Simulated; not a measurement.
# SnS2/HfS2: short-period superlattices, part 4 of 4

How do the layer thicknesses change the gap of SnS2/HfS2? The crystals are SnS2 1T layers and HfS2 1T layers, on a common net of side 3.655 Å (-0.7 % and +0.7 % against typed lattice constants near PBE's). Layer spacings come from each crystal relaxed along the normal on that net, and the joins take the mean spacing. The stacks are then relaxed. The first steps treat the bulk crystals alone.

PBE+D3(BJ) DFT, plane waves, PAW files (the session's first sound run).

So far, gap on path (eV): step 3 (band edges, strain -0.0068, crystal SnS2 1T layers) 1.26; step 5 (the bulk crystal and its band edges, strain 0.0069, crystal HfS2 1T layers) 0.919; step 7 (band edges of the superlattice, atomic layers of each crystal 12×6) 1.01; step 10 (band edges of the superlattice, atomic layers of each crystal 6×6) 0.980.

## Step 11: Minibands and complex bands along the stacking, atomic layers of each crystal 6×6

This step: PBE DFT, plane waves, PAW files; complex bands by layer matching along the plane's normal.

The whole cell is now the period, so open channels are minibands and Im kz is the decay through the stack.

File input.yaml:

```yaml
crystal:
  lattice:
    - [3.655, 0.0, 0.0]
    - [-1.8275, 3.1653228508, 0.0]
    - [0.0, 0.0, 23.1201181372]
  atoms:
    - { symbol: S, position: [0.3333333333, 0.6666666667, 0.0] }
    - { symbol: Sn, position: [0.0, 0.0, 0.0641593004] }
    - { symbol: S, position: [0.6666666667, 0.3333333333, 0.1283186007] }
    - { symbol: S, position: [0.3333333333, 0.6666666667, 0.2521551352] }
    - { symbol: Sn, position: [0.0, 0.0, 0.3163144356] }
    - { symbol: S, position: [0.6666666667, 0.3333333333, 0.380473736] }
    - { symbol: S, position: [0.3333333333, 0.6666666667, 0.5043119415] }
    - { symbol: Hf, position: [0.0, 0.0, 0.5663144356] }
    - { symbol: S, position: [0.6666666667, 0.3333333333, 0.6283169297] }
    - { symbol: S, position: [0.3333333333, 0.6666666667, 0.7521568063] }
    - { symbol: Hf, position: [0.0, 0.0, 0.8141593004] }
    - { symbol: S, position: [0.6666666667, 0.3333333333, 0.8761617944] }
kpoints:
  mp_grid: { grid: [8, 8, 2] }
scf:
  occupations: { method: fixed }
  max_iter: 120
hamiltonian:
  xc: pbe
output:
  eigenvalues: true
  transmission:
    leads: [[0, 0]]
    kpoints: [[0.0, 0.0], [0.0, -0.5]]
    e_range: [-1.5, 2.48]
    de: 0.06
```

Launch:

```
$ dft run input.yaml --threads 4 --pin off --max-ram 8192MiB --backend cpu --events-out ev --progress --plain --runs-dir out
```

Numbers of over 12 decimals in the logs are rounded to 6 here.

The program printed:

```text
[...]
Crystal: 12 atoms, lattice volume = 267.483 Å³
Basis set: ecut = 420 eV, 5141 PW (Γ)
Bands: 77, of which v1, the nominal top of the filled ones, is band 64 counted from 1 (63 counted from 0)
Symmetry: 12 space group operations
[...]
k-points: 20 of 128
[...]
SCF iter   1: F=—  HF=-50719.121847 eV  |F-HF|=—  |Δ(HF+E_count)|=         —  Δρ=1.35e-3  dr2=6.60e-3  ethr=1.77e-3  ⟨swp⟩=5.0  Hψ=4951  notcnv=0  defer=186
[...]
SCF iter   7: F=-50719.121877 eV  HF=-50719.121877 eV  |F-HF|=1.13e-7  |Δ(HF+E_count)|=   3.30e-7  Δρ=5.03e-6  dr2=9.76e-8  ethr=7.81e-11  ⟨swp⟩=10.3  Hψ=7348  notcnv=0
SCF 1 converged in 7 iterations: F = -50719.121877 eV  dr2 = 9.76e-8
[...]
transmission: 31 of 62 steps passed
transmission: 62 of 62 steps passed
SCF converged after 7 iterations
Free energy (F): -50719.121877 eV
[...]
Internal energy: -50719.121877 eV  (E = F + TS)
E sigma→0 (E₀):  -50719.121877 eV
Fermi energy:    8.073088 eV
[...]
--- Band table (eV; the first three rows and the last of 20) ---
  k-point 0: bands = [... 60 lower, 7.8101, 7.8989, 7.8989, 8.0731, 9.9479, 9.9479, 9.9775, 9.9775, ... 9 higher]
  k-point 1: bands = [... 60 lower, 7.8110, 7.8262, 7.8984, 7.8984, 9.9479, 9.9479, 9.9775, 9.9775, ... 9 higher]
  k-point 2: bands = [... 60 lower, 7.5092, 7.5581, 7.6641, 8.0638, 9.9270, 9.9714, 10.4399, 10.4635, ... 9 higher]
  k-point 19: bands = [... 60 lower, 6.7262, 6.8085, 7.1962, 7.3044, 9.9708, 10.3868, 10.4737, 10.5025, ... 9 higher]
--- Transmission ---
  basis      : 97 plane waves across, 31 finite elements along
  points     : 2, as listed
[...]
crystal 0  : S8Hf2Sn2, at the sites [0, 0], period 23.1201 Å: whole cells are its period
[...]
channels       : 0.000000e0 a spin
[...]
slowest decay  : 0.1387 /Å at (0.0000, 0.0000)
```

Elapsed: 14 s, on 4 threads of Arm Neoverse V1, shared host; peak memory 0.89 GiB.

This step gave:

```
decay constant at the filling level, zone centre          : 0.1387 Å⁻¹
decay constant at the filling level, slowest listed point : 0.1387 Å⁻¹
```

Lower lead, k parallel (0, 0); values up to 0.7795 1/Å, a degenerate pair printed once or twice; energies at which all values exceed this have no row. Table of Im kz of the slowest decaying states by energy, zero at the highest filled level on the SCF mesh:

```
energy (eV)  decay 1 (Å⁻¹)  decay 2 (Å⁻¹)  decay 3 (Å⁻¹)
     -1.380          0.641              -              -
     -1.200          0.533              -              -
     -1.020        0.00298          0.342              -
     -0.780          0.312              -              -
     -0.600          0.167              -              -
     -0.420        0.00867          0.259              -
     -0.180          0.158              -              -
      0.000        0.00291          0.392              -
      0.180         0.0919          0.466              -
      0.420          0.132          0.524              -
      0.600          0.150          0.552              -
      0.780          0.162          0.573              -
      1.020          0.169          0.592              -
      1.200          0.169          0.601              -
      1.380          0.163          0.607              -
      1.620          0.142          0.610              -
      1.800          0.102          0.607          0.685
      1.980         0.0427          0.640              -
      2.220          0.101          0.609          0.765
      2.400         0.0652          0.602          0.744
```

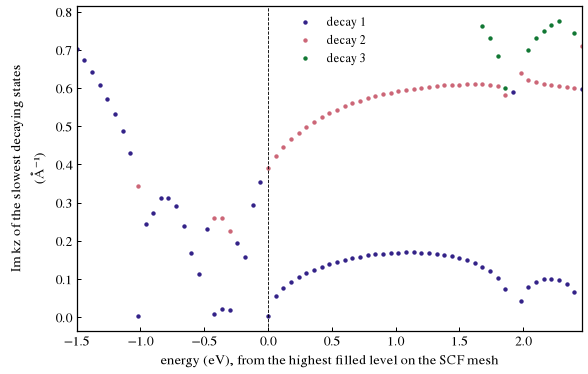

Im kz of the slowest decaying states against energy.

Lower lead, k parallel (0, -0.5); values up to 0.7795 1/Å, a degenerate pair printed once or twice; energies at which all values exceed this have no row. The Im kz of the slowest decaying states by energy, zero at the highest filled level on the SCF mesh:

```
energy (eV)  decay 1 (Å⁻¹)  decay 2 (Å⁻¹)  decay 3 (Å⁻¹)  decay 4 (Å⁻¹)
    -1.5000         0.0612          0.220          0.356              -
    -1.2600          0.123          0.288              -              -
    -1.0200          0.186          0.349              -              -
    -0.7800         0.0286          0.156          0.384              -
    -0.4800          0.164          0.287          0.400              -
    -0.2400          0.204          0.372          0.402              -
     0.0000          0.228          0.397          0.423          0.762
     0.2400          0.240          0.384          0.459          0.738
     0.4800          0.243          0.359          0.485          0.714
     0.7200          0.239          0.307          0.505          0.691
     1.0200          0.268          0.523          0.662              -
     1.2600         0.0725          0.266          0.533          0.640
     1.5000          0.208          0.278          0.539          0.618
     1.7400          0.274          0.331          0.542          0.598
     1.9800          0.311          0.351          0.542          0.578
     2.2200          0.337          0.360          0.540          0.558
```

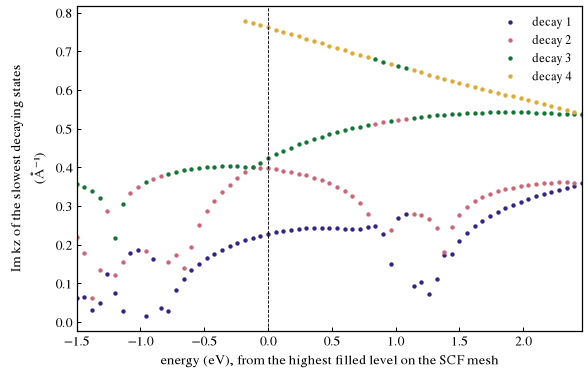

Im kz of the slowest decaying states, plotted against energy.

At the listed wavevectors the last open channel is at -0.06 eV and the next at +1.02 eV on the grid. At +0.48 eV, the grid energy nearest the filling level (the middle of the gap on the SCF mesh), the slowest state at the listed wavevectors decays with κ = 0.139 Å⁻¹, its amplitude falling by e over 7.2 Å.

## Step 12: Relaxing the interfaces, stack SnS2 3 / HfS2 9, atomic layers of each crystal 3×9

This step: PBE+D3(BJ) DFT, plane waves, PAW files.

System of this step: SnS2 (3) / HfS2 (9). The cell holds 12 atoms: 8 S, 1 Sn and 3 Hf. Its edges and angles: a = 3.655 Å, b = 3.655 Å, c = 23.020 Å, α = 90.0°, β = 90.0°, γ = 120.0°. Regions: 0: SnS2, 3 atoms (2 S and 1 Sn); 1: HfS2, 9 atoms (6 S and 3 Hf). The structure's axis is c.

The stack is relaxed at a fixed cell, since the spacings at the joins were only estimated. The total length stays as laid.

File input.yaml:

```yaml
crystal:
  lattice:
    - [3.655, 0.0, 0.0]
    - [-1.8275, 3.1653228508, 0.0]
    - [0.0, 0.0, 23.0204641748]
  atoms:
    - { symbol: S, position: [0.3333333333, 0.6666666667, 0.0] }
    - { symbol: Sn, position: [0.0, 0.0, 0.0644370414] }
    - { symbol: S, position: [0.6666666667, 0.3333333333, 0.1288740829] }
    - { symbol: S, position: [0.3333333333, 0.6666666667, 0.2532483753] }
    - { symbol: Hf, position: [0.0, 0.0, 0.3155192738] }
    - { symbol: S, position: [0.6666666667, 0.3333333333, 0.3777901723] }
    - { symbol: S, position: [0.3333333333, 0.6666666667, 0.5021661429] }
    - { symbol: Hf, position: [0.0, 0.0, 0.5644370414] }
    - { symbol: S, position: [0.6666666667, 0.3333333333, 0.6267079399] }
    - { symbol: S, position: [0.3333333333, 0.6666666667, 0.7510839106] }
    - { symbol: Hf, position: [0.0, 0.0, 0.8133548091] }
    - { symbol: S, position: [0.6666666667, 0.3333333333, 0.8756257076] }
kpoints:
  mp_grid: { grid: [8, 8, 2] }
scf:
  occupations: { method: fixed }
  max_iter: 120
hamiltonian:
  xc: pbe
  dispersion: d3bj
output:
  eigenvalues: false
  forces: true
relax:
  f_tol: 0.02
  max_steps: 40
```

The program printed:

```text
[...]
Crystal: 12 atoms, lattice volume = 266.330 Å³
Basis set: ecut = 420 eV, 5141 PW (Γ), exchange–correlation on 50×50×320 points (8 copies of the dense FFT grid, shifted against one another)
Bands: 84, of which v1, the nominal top of the filled ones, is band 70 counted from 1 (69 counted from 0)
Symmetry: 12 space group operations
[...]
k-points: 20 of 128
[...]
- { symbol: S, position: [0.333333, 0.666667, 0.253248] }
    - { symbol: Hf, position: [0.0, 0.0, 0.315519] }
    - { symbol: S, position: [0.666667, 0.333333, 0.377790] }
    - { symbol: S, position: [0.333333, 0.666667, 0.502166] }
    - { symbol: Hf, position: [0.0, 0.0, 0.564437] }
    - { symbol: S, position: [0.666667, 0.333333, 0.626708] }
    - { symbol: S, position: [0.333333, 0.666667, 0.751084] }
    - { symbol: Hf, position: [0.0, 0.0, 0.813355] }
    - { symbol: S, position: [0.666667, 0.333333, 0.875626] }
[...]
[key lines of the parts left out:]
SCF converged after 4 iterations
Free energy (F): -60423.850033 eV
Fermi energy:    8.749380 eV
```

It took 9.1 s on 4 threads; peak memory 0.98 GiB.

No atom moved by 0.005 Å in the relaxation.

The largest force component on a free atom ends at 0.013 eV/Å.

## Step 13: Band edges of the superlattice, atomic layers of each crystal 3×9

This step: PBE DFT, plane waves, PAW files.

Another period, with its own band edges.

input.yaml, as its differences from that of step 12:

```diff
@@ -20,2 +20,3 @@
   mp_grid: { grid: [8, 8, 2] }
+  band_path: { path: [VBM, CBM], npoints: 24 }
 scf:
@@ -25,8 +26,6 @@
   xc: pbe
-  dispersion: d3bj
 output:
-  eigenvalues: false
-  forces: true
-relax:
-  f_tol: 0.02
-  max_steps: 40
+  eigenvalues: true
+  write_potential: true
+  write_density: true
+  volumetric_format: npy
```

The program printed:

```text
[...]
Crystal: 12 atoms, lattice volume = 266.330 Å³
Basis set: ecut = 420 eV, 5141 PW (Γ)
Bands: 84, of which v1, the nominal top of the filled ones, is band 70 counted from 1 (69 counted from 0)
Symmetry: 12 space group operations
[...]
k-points: 20 of 128
[...]
--- Band table (eV; the first three rows and the last of 20) ---
  k-point 0: bands = [... 66 lower, 8.4488, 8.5035, 8.5035, 8.7494, 10.5319, 10.5319, 10.5536, 10.5536, ... 10 higher]
  k-point 1: bands = [... 66 lower, 8.4413, 8.4958, 8.5069, 8.5069, 10.5319, 10.5319, 10.5536, 10.5536, ... 10 higher]
  k-point 2: bands = [... 66 lower, 8.1341, 8.2060, 8.2211, 8.7087, 10.5092, 10.5394, 10.5722, 11.0252, ... 10 higher]
  k-point 19: bands = [... 66 lower, 7.0053, 7.0820, 7.6037, 7.6932, 10.7628, 11.0530, 11.0738, 11.0845, ... 10 higher]
[key lines of the parts left out:]
SCF converged after 8 iterations
Free energy (F): -60419.861413 eV
Fermi energy:    8.749370 eV
```

Wall time 43 s (4 threads); peak memory 0.93 GiB; 2.8 min of CPU time.

The electronic bands at the labelled points (eV, zero at the Fermi level (highest filled level under fixed occupations); v1 is the highest filled band, c1 the lowest empty one):

```
point     v4     v3     v2     v1    c1    c2    c3    c4
  VBM  -0.45  -0.38  -0.34   0.00  1.82  1.84  1.87  1.88
  CBM  -1.25  -1.03  -0.99  -0.81  0.88  1.06  1.07  1.31
```

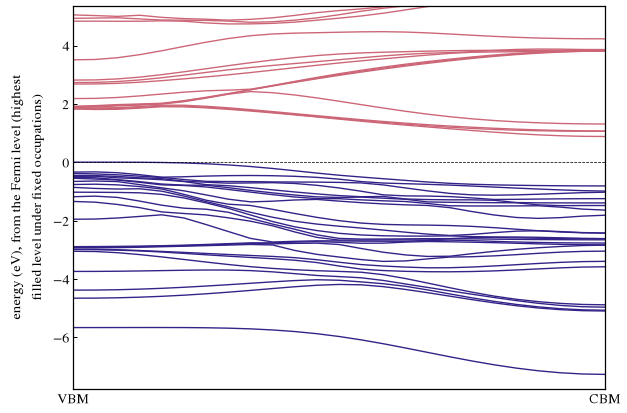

Electronic bands along the path; lines of filled and empty bands in two colours.

The searched edges give 0.879 eV, against 0.883 eV on the mesh.

## Step 14: Minibands and complex bands along the stacking, atomic layers of each crystal 3×9

This step: PBE DFT, plane waves, PAW files; complex bands by layer matching along the plane's normal.

The whole cell is now the period, so open channels are minibands and Im kz is the decay through the stack.

input.yaml, as its differences from that of step 13:

```diff
@@ -20,3 +20,2 @@
   mp_grid: { grid: [8, 8, 2] }
-  band_path: { path: [VBM, CBM], npoints: 24 }
 scf:
@@ -28,4 +27,6 @@
   eigenvalues: true
-  write_potential: true
-  write_density: true
-  volumetric_format: npy
+  transmission:
+    leads: [[0, 0]]
+    kpoints: [[0.0, 0.0], [0.0, -0.5]]
+    e_range: [-1.5, 2.38]
+    de: 0.06
```

The program printed:

```text
[...]
Crystal: 12 atoms, lattice volume = 266.330 Å³
Basis set: ecut = 420 eV, 5141 PW (Γ)
Bands: 84, of which v1, the nominal top of the filled ones, is band 70 counted from 1 (69 counted from 0)
Symmetry: 12 space group operations
[...]
k-points: 20 of 128
[...]
k-point 19: bands = [... 66 lower, 7.0053, 7.0820, 7.6037, 7.6932, 10.7628, 11.0530, 11.0738, 11.0845, ... 10 higher]
--- Transmission ---
  basis      : 97 plane waves across, 32 finite elements along
  points     : 2, as listed
[...]
crystal 0  : S8Hf3Sn1, at the sites [0, 0], period 23.0205 Å: whole cells are its period
[...]
channels       : 0.000000e0 a spin
[...]
slowest decay  : 0.1397 /Å at (0.0000, 0.0000)
[key lines of the parts left out:]
SCF converged after 8 iterations
Free energy (F): -60419.861413 eV
Fermi energy:    8.749370 eV
```

Elapsed: 17 s, on 4 threads; peak memory 0.92 GiB.

Lower lead, k parallel (0, 0); values up to 0.7829 1/Å, a degenerate pair printed once or twice; energies at which all values exceed this have no row. Table of Im kz of the slowest decaying states by energy, zero at the highest filled level on the SCF mesh:

```
energy (eV)  decay 1 (Å⁻¹)  decay 2 (Å⁻¹)  decay 3 (Å⁻¹)  decay 4 (Å⁻¹)
    -1.5000          0.610              -              -              -
    -1.2600          0.524              -              -              -
    -1.0200        0.00612          0.350              -              -
    -0.7800          0.345              -              -              -
    -0.4800          0.249              -              -              -
    -0.2400         0.0730              -              -              -
     0.0000        0.00264          0.378              -              -
     0.2400          0.110          0.460              -              -
     0.4800          0.147          0.508              -              -
     0.7200          0.171          0.538              -              -
     1.0200          0.187          0.561              -              -
     1.2600          0.192          0.571          0.750              -
     1.5000          0.188          0.573          0.665              -
     1.7400          0.171          0.451          0.568              -
     1.9800          0.121          0.570              -              -
     2.2200          0.113          0.617          0.770              -
```

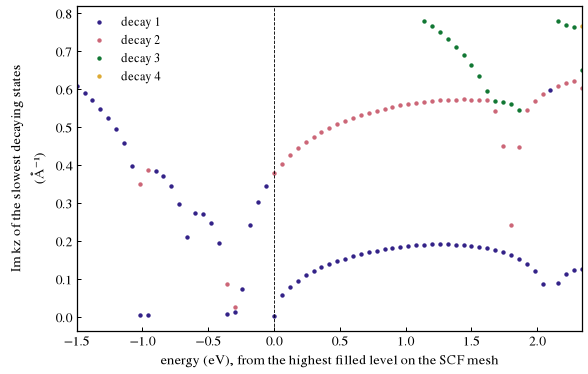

Im kz of the slowest decaying states, plotted against energy.

At the listed wavevectors the last open channel is at -0.06 eV and the next at +0.90 eV on the grid. At +0.42 eV, the grid energy nearest the filling level (the middle of the gap on the SCF mesh), the slowest state at the listed wavevectors decays with κ = 0.140 Å⁻¹, its amplitude falling by e over 7.2 Å.

## Step 15: The same cell, other settings

This step: PBE DFT, plane waves, PAW files; complex bands by layer matching along the plane's normal; changed: scf.occupations.method = "gaussian", scf.occupations.width = 0.3.

This run repeats an earlier one, its twin (the minibands run), with two settings changed (scf.occupations.method, scf.occupations.width; files written aside). It is meant to test how much rests on the smearing.

input.yaml, as its differences from that of step 14:

```diff
@@ -21,3 +21,3 @@
 scf:
-  occupations: { method: fixed }
+  occupations: { method: gaussian, width: 0.3 }
   max_iter: 120
```

The program printed:

```text
[...]
Crystal: 12 atoms, lattice volume = 266.330 Å³
Basis set: ecut = 420 eV, 5141 PW (Γ)
Bands: 84, of which v1, the nominal top of the filled ones, is band 70 counted from 1 (69 counted from 0)
Symmetry: 12 space group operations
[...]
k-points: 20 of 128
[...]
SCF iter   1: F=—  HF=-60419.862191 eV  |F-HF|=—  |Δ(HF+E_count)|=         —  Δρ=1.43e-3  dr2=5.02e-3  ethr=1.77e-3  ⟨swp⟩=5.4  Hψ=5791  notcnv=0
[...]
SCF iter   8: F=-60419.861696 eV  HF=-60419.861696 eV  |F-HF|=2.55e-8  |Δ(HF+E_count)|=   1.19e-7  Δρ=2.75e-6  dr2=2.99e-8  ethr=7.14e-11  ⟨swp⟩=8.3  Hψ=5650  notcnv=0
SCF 1 converged in 8 iterations: F = -60419.861696 eV  dr2 = 2.99e-8
[...]
transmission: 32 of 64 steps passed
transmission: 64 of 64 steps passed
SCF converged after 8 iterations
Free energy (F): -60419.861696 eV
[...]
Internal energy: -60419.859387 eV  (E = F + TS)
E sigma→0 (E₀):  -60419.860542 eV
Entropy (-TS):   -0.002309 eV (-0.192 meV/atom)
Fermi energy:    9.179452 eV
[...]
--- Band table (eV; the first three rows and the last of 20) ---
  k-point 0: bands = [... 66 lower, 8.4489, 8.5020, 8.5020, 8.7487, 10.5306, 10.5306, 10.5541, 10.5541, ... 10 higher]
  k-point 1: bands = [... 66 lower, 8.4413, 8.4942, 8.5056, 8.5056, 10.5306, 10.5306, 10.5540, 10.5540, ... 10 higher]
  k-point 2: bands = [... 66 lower, 8.1330, 8.2060, 8.2229, 8.7079, 10.5079, 10.5398, 10.5710, 11.0239, ... 10 higher]
  k-point 19: bands = [... 66 lower, 7.0043, 7.0802, 7.6055, 7.6953, 10.7651, 11.0511, 11.0742, 11.0841, ... 10 higher]
--- Transmission ---
  basis      : 97 plane waves across, 32 finite elements along
  points     : 2, as listed
[...]
crystal 0  : S8Hf3Sn1, at the sites [0, 0], period 23.0205 Å: whole cells are its period
[...]
channels       : 0.000000e0 a spin
[...]
slowest decay  : 0.1411 /Å at (0.0000, 0.0000)
```

Wall time 17 s (4 threads); peak memory 0.92 GiB.

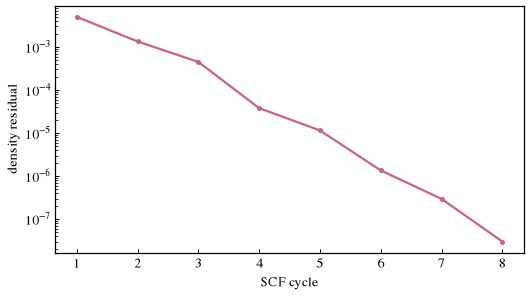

Residual by cycle in this run.

The run finished with changed settings (scf.occupations.method = "gaussian" and scf.occupations.width = 0.3); it serves as a test.

The two runs compared:

```
                                                       quantity   this run  sound run  difference
                                               free energy (eV)  -60419.86  -60419.86     -2.8e-4
                                              Fermi energy (eV)     9.1795     8.7494       0.430
         decay constant at the filling level, zone centre (Å⁻¹)    0.14112    0.13966     0.00146
decay constant at the filling level, slowest listed point (Å⁻¹)     0.1411     0.1397     0.00140
```

## Step 16: Results

```json
{"gap, 12+6 layers": "1.01 eV", "gap, 6+6 layers": "0.980 eV", "gap, 3+9 layers": "0.879 eV", "least decay at +0.54 eV, listed points, 12+6 layers": "0.141 Å⁻¹", "least decay at +0.48 eV, listed points, 6+6 layers": "0.139 Å⁻¹", "least decay at +0.42 eV, listed points, 3+9 layers": "0.140 Å⁻¹"}
```

In words: The gap is smallest for 3+9 layers and largest for 12+6, a spread of 0.14 eV (0.879 to 1.01 eV). Both layers differ between these two. Thickening the first crystal alone, from 6 to 12 planes, takes the gap from 0.980 to 1.01 eV. A semilocal functional narrows gaps.

[Logs are printed without paths, hosts, clocks, repeated set-up lines and the standing remarks that a program may print on its own settings, such as how far it seeks lower states.]

[Hosts, paths, dates, database ids (printed as entryN), source tags and the programs' standing remarks are cut or masked in the printed files.]
